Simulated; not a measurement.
**DyC: single-point calculation (part 1 of 2)**

The run: single-point calculation of DyC (Pm-3m, 2 atoms in the cell). Method and program: DFT r2SCAN, scalar-relativistic, plane waves, PAW.

The structure was built on a prototype by a generator; it need not be a known phase. The run did not end well. It belongs to a series of runs on one base structure; here: volume 14.409 Å³/atom. Figures and captions count atoms from 1; the log counts them from 0 in places.

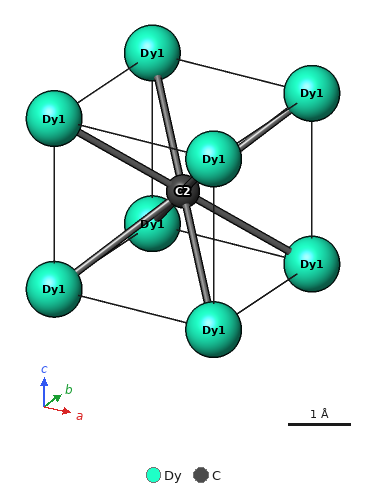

Fig. 1: The structure (ball-and-stick view of the cell of the calculation, seen at an oblique angle; atoms are numbered from 1 in the order of the input). An atom can appear more than once, as a periodic image. Near neighbours in the periodic cell (some may lie outside the picture): Dy has 8 C at 2.66 Å; C has 8 Dy at 2.66 Å.

Input file:
```yaml
crystal:
  lattice:
    - [3.0658636531, 0.0, 0.0]
    - [0.0, 3.0658636531, 0.0]
    - [0.0, 0.0, 3.0658636531]
  atoms:
    - { symbol: Dy, position: [0.0, 0.0, 0.0], spin: 5.29 }
    - { symbol: C, position: [0.5, 0.5, 0.5] }
basis:
  ecutwfc: 500
  ecutrho_ratio: 4
kpoints:
  mp_grid: { grid: [12, 12, 12] }
hamiltonian:
  xc: r2scan
scf:
  occupations: { method: gaussian, width: 0.05 }
output:
  forces: true
  stress: true
  eigenvalues: true
  populations: true
magnetization:
  spin_polarized: true
```

Launch command:
```bash
dft run input.yaml --threads 2 --pin off --max-ram 2662MiB --backend cpu --events-out ev --progress --plain --runs-dir out
```

Log:
```
Warning: where an SCF of this run starts from atoms to list the orders of its open shells, Dy (site 0, from 0) starts with 4.54 μB on its 4f shell and 0.54 μB on its 5d shell, in the place of the 5.29 μB that the deck gives it: its open shells can hold no more by Hund's first rule. To start from spheres of the given moment, type scf.initial_density.shell_occupations: []
Dy: projections on atomic orbitals take those of the free atom [Kr 4d10] 4f10 5s2 5p6 5d0 6s2, of charge +0.00 (hamiltonian.pseudopotentials.projection_atoms); the dataset's partial waves leave at most 3.1e-4 of an orbital's norm unspanned inside its sphere
Engine: dft, aarch64-unknown-linux-gnu
Pseudopotentials: kind: paw
Pseudopotential: Dy, paw, valence charge 20, recommended cutoff 500 eV (meta_gga), Dy.paw
Pseudopotential: C, paw, valence charge 4, recommended cutoff 500 eV (meta_gga), C.paw
Functional definition: r2SCAN
  parameter k0 = 0.174
  parameter k1 = 0.065
  parameter a1 = 4.9479
  exchange = r2scan_x(k0 = k0, k1 = k1, a1 = a1)
  correlation = r2scan_c
Crystal: 2 atoms, lattice volume = 28.818 Å³
Basis set: ecut = 500 eV, 739 PW (Γ), exchange–correlation on 96×96×96 points (64 copies of the dense FFT grid, shifted against one another)
Bands: 19, of which v1, the nominal top of the filled ones, is band 12 counted from 1 (11 counted from 0)
Symmetry: 48 space group operations
Space group: Pm-3m (ITA 221), of the structure as read, at distance tolerance 3.1e-5 Å
Magnetic group: BNS 221.92 (UNI 1594), of the structure as read, at distance tolerance 3.1e-5 Å
k-points: 84 of 1728
Non-local potential: Dy, projectors of the file, l = 0: 3, l = 1: 2, l = 2: 2, l = 3: 3
Non-local potential: C, projectors of the file, l = 0: 2, l = 1: 2, l = 2: 1
PAW form: soft (Blöchl's): semilocal exchange-correlation on the pseudo side does not see the compensation charge
PAW frozen core: Dy, regenerated for the run's functional (the file was generated under x = pbe(κ = 0.804, μ = 0.2195149727645171), c = pbe(β = 0.06672455060314922))
PAW frozen core: C, regenerated for the run's functional (the file was generated under x = pbe(κ = 0.804, μ = 0.2195149727645171), c = pbe(β = 0.06672455060314922))
PAW one-centre angular grid: Dy, 2702 points (default); XC on 160 Gauss nodes
PAW one-centre angular grid: C, 302 points (default); XC on 239 of its mesh's 2573 points in the sphere
Initial density: superposition of atomic densities (chi_scale 0.1, normalization cell, long waves kept (reshape's long-wave potential 0.00 eV rms))
Starting moments: Σ|m| = 5.29 μB on 1 of 2 sites
Initial wavefunctions: pseudopotential atomic-orbital guess
Functional: x = r2scan, c = r2scan; τ floored in thin density (d = 2e-4 eV/Å³)
SCF iter   1: F=—  HF=-10867.211547 eV  |F-HF|=—  |Δ(HF+E_count)|=         —  Δρ=7.21e-2 (↑2.05e-2 ↓7.21e-2)  dr2=1.33e0  dr2_τ=2.69e-2  dr2_m=3.34e-1  M=4.948 μB ∫|m|=4.948 μB  β_m=1.00  ethr=3.10e-3  ⟨swp⟩=5.8  Hψ=14499  notcnv=0
Mixer restart at iter 1: flushing history
preconditioner: auto → none  [metal: Δε(μ)=0.000 eV  Ē_g=12.522 eV  σ=0.050 eV  W_gap=0.00  n_scr=6 (ndim 8)  ℏωp=32.4 eV  f_vac=0.000  D(μ)=19.00/eV (n_scr^D=618)  sad-step TF]
SCF iter   2: F=—  HF=-10867.788723 eV  |F-HF|=—  |Δ(HF+E_count)|=   5.77e-1  Δρ=3.03e-2 (↑2.24e-2 ↓3.03e-2)  dr2=6.38e-1  dr2_τ=3.85e-3  dr2_m=1.12e-2  M=4.861 μB ∫|m|=4.872 μB  β_m=1.00  ethr=3.10e-3  ⟨swp⟩=2.8  Hψ=7522  notcnv=0  defer=218  κ⁻¹=1.0e0(r=1)
SCF iter   3: F=—  HF=-10868.254199 eV  |F-HF|=—  |Δ(HF+E_count)|=   4.65e-1  Δρ=1.51e-2 (↑1.51e-2 ↓9.90e-3)  dr2=5.78e-2  dr2_τ=4.38e-3  dr2_m=8.58e-3  M=4.744 μB ∫|m|=4.919 μB  β_m=1.00  ethr=2.66e-3  ⟨swp⟩=3.1  Hψ=5991  notcnv=0  defer=252  κ⁻¹=2.0e-1(r=2)
SCF iter   4: F=—  HF=-10868.665707 eV  |F-HF|=—  |Δ(HF+E_count)|=         —  Δρ=9.33e-3 (↑9.08e-3 ↓9.33e-3)  dr2=2.80e-2  dr2_τ=4.32e-4  dr2_m=4.16e-3  M=4.724 μB ∫|m|=4.956 μB  β_m=1.00  ethr=2.41e-4  ⟨swp⟩=2.5  Hψ=7630  notcnv=0  defer=243
Mixer restart at iter 4: flushing history
SCF iter   5: F=—  HF=-10868.528572 eV  |F-HF|=—  |Δ(HF+E_count)|=         —  Δρ=4.54e-3 (↑1.93e-3 ↓4.54e-3)  dr2=4.78e-3  dr2_τ=2.43e-4  dr2_m=1.47e-3  M=4.718 μB ∫|m|=5.019 μB  β_m=1.00  ethr=2.08e-4  ⟨swp⟩=2.9  Hψ=6713  notcnv=0  defer=243
Mixer restart at iter 5: flushing history
SCF iter   6: F=—  HF=-10868.533338 eV  |F-HF|=—  |Δ(HF+E_count)|=   4.77e-3  Δρ=2.22e-3 (↑2.22e-3 ↓1.75e-3)  dr2=2.82e-4  dr2_τ=1.36e-4  dr2_m=9.25e-4  M=4.673 μB ∫|m|=5.060 μB  β_m=1.00  ethr=1.99e-5  ⟨swp⟩=2.1  Hψ=7406  notcnv=0  defer=227  κ⁻¹=1.0e0(r=1)
SCF iter   7: F=—  HF=-10868.536212 eV  |F-HF|=—  |Δ(HF+E_count)|=         —  Δρ=1.85e-3 (↑1.77e-3 ↓1.85e-3)  dr2=1.17e-4  dr2_τ=7.63e-5  dr2_m=7.50e-4  M=4.644 μB ∫|m|=5.096 μB  β_m=1.00  ethr=1.17e-6  ⟨swp⟩=2.1  Hψ=5100  notcnv=0  defer=227
Mixer restart at iter 7: flushing history
SCF iter   8: F=—  HF=-10868.538151 eV  |F-HF|=—  |Δ(HF+E_count)|=         —  Δρ=1.62e-3 (↑1.35e-3 ↓1.62e-3)  dr2=1.49e-4  dr2_τ=4.70e-5  dr2_m=4.77e-4  M=4.620 μB ∫|m|=5.131 μB  β_m=1.00  ethr=4.88e-7  ⟨swp⟩=2.6  Hψ=5507  notcnv=0  defer=227
Mixer restart at iter 8: flushing history
SCF iter   9: F=—  HF=-10868.538854 eV  |F-HF|=—  |Δ(HF+E_count)|=   7.03e-4  Δρ=1.27e-3 (↑9.79e-4 ↓1.27e-3)  dr2=1.50e-4  dr2_τ=2.39e-5  dr2_m=2.42e-4  M=4.605 μB ∫|m|=5.156 μB  β_m=1.00  ethr=4.88e-7  ⟨swp⟩=2.4  Hψ=5473  notcnv=0  defer=226  κ⁻¹=1.0e0(r=1)
SCF iter  10: F=—  HF=-10868.538683 eV  |F-HF|=—  |Δ(HF+E_count)|=   1.70e-4  Δρ=7.78e-4 (↑4.66e-4 ↓7.78e-4)  dr2=1.68e-4  dr2_τ=2.98e-6  dr2_m=3.70e-5  M=4.583 μB ∫|m|=5.209 μB  β_m=1.00  ethr=4.88e-7  ⟨swp⟩=3.3  Hψ=7308  notcnv=0  defer=227  κ⁻¹=9.2e-4(r=2)
SCF iter  11: F=—  HF=-10868.538654 eV  |F-HF|=—  |Δ(HF+E_count)|=   2.97e-5  Δρ=7.72e-4 (↑3.80e-4 ↓7.72e-4)  dr2=1.47e-4  dr2_τ=2.00e-6  dr2_m=3.10e-5  M=4.601 μB ∫|m|=5.190 μB  β_m=1.00  ethr=4.88e-7  ⟨swp⟩=2.1  Hψ=4856  notcnv=0  defer=226  κ⁻¹=5.4e-4(r=3)
SCF iter  12: F=—  HF=-10868.539465 eV  |F-HF|=—  |Δ(HF+E_count)|=   8.12e-4  Δρ=3.88e-4 (↑3.57e-4 ↓3.88e-4)  dr2=6.32e-5  dr2_τ=7.02e-7  dr2_m=8.37e-7  M=4.642 μB ∫|m|=5.155 μB  β_m=1.00  ethr=4.88e-7  ⟨swp⟩=2.6  Hψ=5881  notcnv=0  defer=225  κ⁻¹=4.9e-4(r=4)
SCF iter  13: F=—  HF=-10868.540656 eV  |F-HF|=—  |Δ(HF+E_count)|=   1.19e-3  Δρ=3.22e-4 (↑2.20e-4 ↓3.22e-4)  dr2=2.95e-5  dr2_τ=4.39e-7  dr2_m=3.08e-6  M=4.704 μB ∫|m|=5.110 μB  β_m=1.00  ethr=2.63e-7  ⟨swp⟩=3.3  Hψ=7016  notcnv=0  defer=231  κ⁻¹=4.9e-4(r=5)
SCF iter  14: F=—  HF=-10868.540979 eV  |F-HF|=—  |Δ(HF+E_count)|=   3.24e-4  Δρ=2.47e-4 (↑1.34e-4 ↓2.47e-4)  dr2=2.45e-5  dr2_τ=2.99e-7  dr2_m=2.85e-6  M=4.754 μB ∫|m|=5.083 μB  β_m=1.00  ethr=1.23e-7  ⟨swp⟩=3.4  Hψ=7335  notcnv=0  defer=232  κ⁻¹=4.7e-4(r=6)
SCF iter  15: F=—  HF=-10868.540847 eV  |F-HF|=—  |Δ(HF+E_count)|=   1.32e-4  Δρ=1.75e-4 (↑1.49e-4 ↓1.75e-4)  dr2=1.10e-5  dr2_τ=4.39e-7  dr2_m=3.94e-6  M=4.775 μB ∫|m|=5.073 μB  β_m=1.00  ethr=1.02e-7  ⟨swp⟩=3.2  Hψ=6805  notcnv=0  defer=232  κ⁻¹=1.9e-4(r=7)
SCF iter  16: F=—  HF=-10868.540471 eV  |F-HF|=—  |Δ(HF+E_count)|=   3.76e-4  Δρ=6.42e-4 (↑6.42e-4 ↓5.65e-4)  dr2=1.65e-5  dr2_τ=7.91e-6  dr2_m=9.35e-5  M=4.752 μB ∫|m|=5.097 μB  β_m=1.00  ethr=4.60e-8  ⟨swp⟩=3.2  Hψ=6747  notcnv=0  defer=231  κ⁻¹=4.0e-5(r=8)
SCF iter  17: F=—  HF=-10868.540281 eV  |F-HF|=—  |Δ(HF+E_count)|=   1.90e-4  Δρ=9.47e-4 (↑9.47e-4 ↓8.25e-4)  dr2=4.98e-5  dr2_τ=1.69e-5  dr2_m=2.01e-4  M=4.761 μB ∫|m|=5.087 μB  β_m=1.00  ethr=4.60e-8  ⟨swp⟩=3.0  Hψ=5808  notcnv=0  defer=231  κ⁻¹=7.7e-5(r=8)
SCF iter  18: F=—  HF=-10868.541232 eV  |F-HF|=—  |Δ(HF+E_count)|=   9.50e-4  Δρ=6.71e-5 (↑6.71e-5 ↓6.67e-5)  dr2=1.21e-7  dr2_τ=1.03e-7  dr2_m=1.06e-6  M=4.679 μB ∫|m|=5.156 μB  β_m=1.00  ethr=4.60e-8  ⟨swp⟩=4.0  Hψ=8047  notcnv=0  defer=232  κ⁻¹=9.0e-5(r=8)
SCF iter  19: F=—  HF=-10868.883556 eV  |F-HF|=—  |Δ(HF+E_count)|=         —  Δρ=2.19e-2 (↑3.06e-3 ↓2.19e-2)  dr2=4.92e-2  dr2_τ=6.86e-4  dr2_m=3.78e-2  M=4.734 μB ∫|m|=5.232 μB  β_m=1.00  ethr=5.03e-10  ⟨swp⟩=4.6  Hψ=8781  notcnv=0  defer=232
Mixer restart at iter 19: flushing history
SCF iter  20: F=—  HF=-10867.807085 eV  |F-HF|=—  |Δ(HF+E_count)|=         —  Δρ=1.39e-2 (↑1.15e-2 ↓1.39e-2)  dr2=1.89e-1  dr2_τ=2.52e-3  dr2_m=1.30e-3  M=4.662 μB ∫|m|=5.222 μB  β_m=1.00  ethr=2.08e-4  ⟨swp⟩=4.0  Hψ=7771  notcnv=0  defer=232
Mixer restart at iter 20: flushing history
SCF iter  21: F=—  HF=-10868.110110 eV  |F-HF|=—  |Δ(HF+E_count)|=         —  Δρ=4.34e-2 (↑2.89e-2 ↓4.34e-2)  dr2=1.41e0  dr2_τ=1.40e-2  dr2_m=3.12e-2  M=4.868 μB ∫|m|=5.236 μB  ethr=2.08e-4  ⟨swp⟩=4.9  Hψ=11542  notcnv=0  defer=134
Mixer restart at iter 21: flushing history
SCF iter  22: F=—  HF=-10868.541240 eV  |F-HF|=—  |Δ(HF+E_count)|=         —  Δρ=2.35e-4 (↑1.57e-4 ↓2.35e-4)  dr2=1.16e-5  dr2_τ=3.90e-7  dr2_m=7.92e-6  M=4.664 μB ∫|m|=5.169 μB  β_m=1.00  ethr=5.03e-10  ⟨swp⟩=6.1  Hψ=13449  notcnv=0  defer=193
SCF iter  23: F=—  HF=-10868.541252 eV  |F-HF|=—  |Δ(HF+E_count)|=   1.17e-5  Δρ=1.65e-4 (↑1.02e-4 ↓1.65e-4)  dr2=2.53e-6  dr2_τ=4.50e-7  dr2_m=4.29e-6  M=4.666 μB ∫|m|=5.166 μB  β_m=1.00  ethr=5.03e-10  ⟨swp⟩=3.0  Hψ=7834  notcnv=0  defer=191  κ⁻¹=1.0e0(r=1)
SCF iter  24: F=—  HF=-10868.541257 eV  |F-HF|=—  |Δ(HF+E_count)|=   4.64e-6  Δρ=1.11e-4 (↑1.03e-4 ↓1.11e-4)  dr2=1.44e-7  dr2_τ=2.95e-7  dr2_m=2.96e-6  M=4.668 μB ∫|m|=5.165 μB  β_m=1.00  ethr=5.03e-10  ⟨swp⟩=3.4  Hψ=6551  notcnv=0  defer=191  κ⁻¹=2.8e-3(r=2)
SCF iter  25: F=—  HF=-10868.541264 eV  |F-HF|=—  |Δ(HF+E_count)|=         —  Δρ=7.77e-5 (↑5.84e-5 ↓7.77e-5)  dr2=1.29e-6  dr2_τ=5.86e-8  dr2_m=9.63e-7  M=4.675 μB ∫|m|=5.158 μB  β_m=1.00  ethr=5.03e-10  ⟨swp⟩=4.0  Hψ=7351  notcnv=0  defer=190
Mixer restart at iter 25: flushing history
SCF iter  26: F=—  HF=-10868.541255 eV  |F-HF|=—  |Δ(HF+E_count)|=   9.21e-6  Δρ=1.90e-5 (↑1.56e-5 ↓1.90e-5)  dr2=4.29e-8  dr2_τ=1.45e-8  dr2_m=6.12e-8  M=4.675 μB ∫|m|=5.157 μB  β_m=1.00  ethr=5.03e-10  ⟨swp⟩=3.4  Hψ=6511  notcnv=0  defer=190  κ⁻¹=1.0e0(r=1)
SCF iter  27: F=—  HF=-10868.541248 eV  |F-HF|=—  |Δ(HF+E_count)|=   6.11e-6  Δρ=1.39e-5 (↑1.39e-5 ↓1.28e-5)  dr2=1.77e-8  dr2_τ=3.77e-9  dr2_m=3.89e-8  M=4.675 μB ∫|m|=5.158 μB  β_m=1.00  ethr=1.79e-10  ⟨swp⟩=2.4  Hψ=5384  notcnv=0  defer=190  κ⁻¹=9.4e-2(r=2)
SCF iter  28: F=—  HF=-10868.541245 eV  |F-HF|=—  |Δ(HF+E_count)|=   3.83e-6  Δρ=5.24e-5 (↑5.24e-5 ↓5.06e-5)  dr2=9.27e-9  dr2_τ=7.03e-8  dr2_m=6.97e-7  M=4.673 μB ∫|m|=5.159 μB  β_m=1.00  ethr=7.37e-11  ⟨swp⟩=6.0  Hψ=13754  notcnv=0  κ⁻¹=8.7e-4(r=3)
SCF iter  29: F=—  HF=-10868.541245 eV  |F-HF|=—  |Δ(HF+E_count)|=   7.95e-8  Δρ=5.19e-5 (↑5.19e-5 ↓5.00e-5)  dr2=8.73e-9  dr2_τ=6.88e-8  dr2_m=6.82e-7  M=4.673 μB ∫|m|=5.159 μB  β_m=1.00  ethr=3.86e-11  ⟨swp⟩=3.3  Hψ=7151  notcnv=0  κ⁻¹=1.2e-6(r=4)
SCF iter  30: F=—  HF=-10868.541248 eV  |F-HF|=—  |Δ(HF+E_count)|=   3.46e-6  Δρ=2.15e-5 (↑1.08e-5 ↓2.15e-5)  dr2=1.55e-7  dr2_τ=1.49e-9  dr2_m=4.85e-8  M=4.670 μB ∫|m|=5.162 μB  β_m=1.00  ethr=3.64e-11  ⟨swp⟩=8.1  Hψ=16549  notcnv=0  κ⁻¹=6.7e-7(r=5)
SCF iter  31: F=—  HF=-10868.541248 eV  |F-HF|=—  |Δ(HF+E_count)|=   4.00e-8  Δρ=1.12e-5 (↑2.83e-6 ↓1.12e-5)  dr2=4.31e-8  dr2_τ=2.36e-10  dr2_m=1.02e-8  M=4.669 μB ∫|m|=5.163 μB  β_m=1.00  ethr=3.64e-11  ⟨swp⟩=3.4  Hψ=6643  notcnv=0  κ⁻¹=2.5e-7(r=6)
SCF iter  32: F=—  HF=-10868.541248 eV  |F-HF|=—  |Δ(HF+E_count)|=   2.47e-9  Δρ=2.25e-6 (↑2.10e-6 ↓2.25e-6)  dr2=1.19e-9  dr2_τ=7.64e-11  dr2_m=1.04e-9  M=4.670 μB ∫|m|=5.162 μB  β_m=1.00  ethr=3.64e-11  ⟨swp⟩=3.2  Hψ=6413  notcnv=0  κ⁻¹=2.4e-7(r=7)
SCF iter  33: F=—  HF=-10868.541248 eV  |F-HF|=—  |Δ(HF+E_count)|=   7.66e-9  Δρ=1.48e-6 (↑3.48e-7 ↓1.48e-6)  dr2=7.77e-10  dr2_τ=2.76e-12  dr2_m=1.38e-10  M=4.669 μB ∫|m|=5.163 μB  β_m=1.00  ethr=4.94e-12  ⟨swp⟩=3.2  Hψ=6243  notcnv=0  κ⁻¹=2.4e-7(r=8)
SCF iter  34: F=—  HF=-10868.541248 eV  |F-HF|=—  |Δ(HF+E_count)|=  5.02e-10  Δρ=1.50e-6 (↑3.40e-7 ↓1.50e-6)  dr2=7.22e-10  dr2_τ=2.72e-12  dr2_m=1.51e-10  M=4.669 μB ∫|m|=5.163 μB  β_m=1.00  ethr=3.24e-12  ⟨swp⟩=2.5  Hψ=5248  notcnv=0  κ⁻¹=8.0e-7(r=8)
SCF iter  35: F=-10868.541248 eV  HF=-10868.541248 eV  |F-HF|=7.06e-8  |Δ(HF+E_count)|=   4.40e-9  Δρ=1.64e-5 (↑2.47e-6 ↓1.64e-5)  dr2=7.25e-8  dr2_τ=1.60e-10  dr2_m=1.76e-8  M=4.669 μB ∫|m|=5.163 μB  ethr=3.01e-12  ⟨swp⟩=1.9  Hψ=10145  notcnv=0
SCF 1 converged in 35 iterations: F = -10868.541248 eV  dr2 = 7.25e-8
  greatest PAW one-centre occupation: 0.994 electrons in one spin orbital (limit 2), on the Dy atom at site 0 (counted from 0), in its partial waves of l = 0
Symmetry: 12 space group operations
k-points: 189 of 1728
Initial density: read from a saved state, or passed on in memory by an earlier SCF of this step, an earlier step, the calling program or the single point that the run made first
Starting moments: Σ|m| = 5.29 μB on 1 of 2 sites; this step starts from the density that it was given
Initial wavefunctions: those read from a saved state, or passed on in memory by an earlier step or the calling program
iter 1 solved again at ethr=3.02e-10 eV; its pass at ethr=4.17e-6 eV (dr2=7.24e-8 eV) is discarded
```

Timing: the r2SCAN single point behind this (2 atoms in its input) was stopped at its time limit after 7.8 min of wall time on 2 threads of Arm Neoverse V2, with a peak memory of 1.9 GiB. The host was shared with other jobs. The program was a development build.
